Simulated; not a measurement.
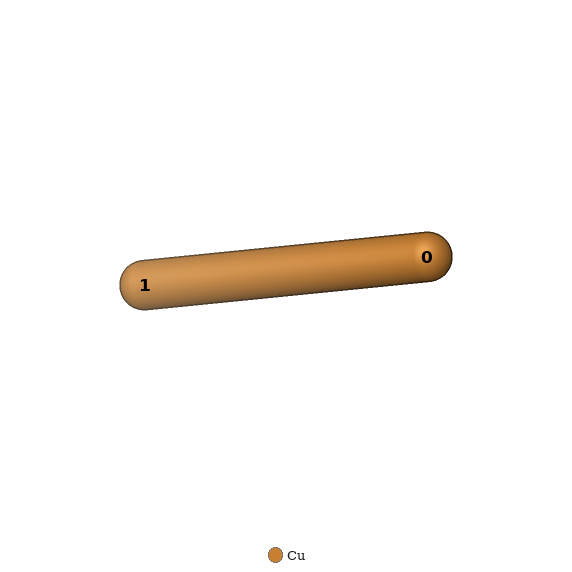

The picture shows the input geometry. Atoms are numbered from 0, in the order of the input.

Input:

```yaml
crystal:
  periodic: [false, false, false]
  atoms:
    - {symbol: Cu, position_ang: [0.000000, 0.000000, -0.032437]}
    - {symbol: Cu, position_ang: [-0.000000, -0.000000, 2.252137]}
basis:
  gaussian: {orbitals: def2-SVP}
magnetization: {spin_polarized: true, initial_magnetization: 0}
hamiltonian: {xc: {name: r2SCAN}, dispersion: d4}
md: {timestep: 2 fs, n_steps: 50, ensemble: nve, temperature: 1000, initial_velocities: maxwell_boltzmann, seed: 878}
```

It was started with:

```sh
dft run in.yaml --threads 4 --pin off --events-out ev --progress --plain --max-ram 10444MiB
```

What the program printed (its end):

```
mean field -89266.97762812 eV, -3280.5009205029 hartree, gradient 3.7e-5 eV, S^2 0.000000; 11 other end points of the search recorded, 0 dependent functions left out
the calculation of the forces begins
reference -89266.97765458 eV, -3280.5009214753 hartree; 29, 29 occupied and 33, 33 virtual orbitals, 768 factors
md step    50: t =   100.00 fs  T =     0.0 K  F+E_penalty+E_count = -89266.98284966 eV  E_kin = 0.000000 eV  conserved = -89266.98284965 eV  (384 SCF iters)
Total energy: -89266.98287612 eV, -3280.5011133632 hartree
Atom 0 at    -0.000000    -0.000000    -0.054224 Å, force     0.000000     0.000000     1.098664 eV/Å
Atom 1 at     0.000000     0.000000     2.273924 Å, force    -0.000000    -0.000000    -1.098664 eV/Å
Dipole moment:     0.000000    -0.000000    -0.000000 e Å
```

The run converged.

The run behind this (2 atoms in its input) took 2.3 min on 4 threads of Arm Neoverse V1. The host was shared with other jobs. The program was a development build.
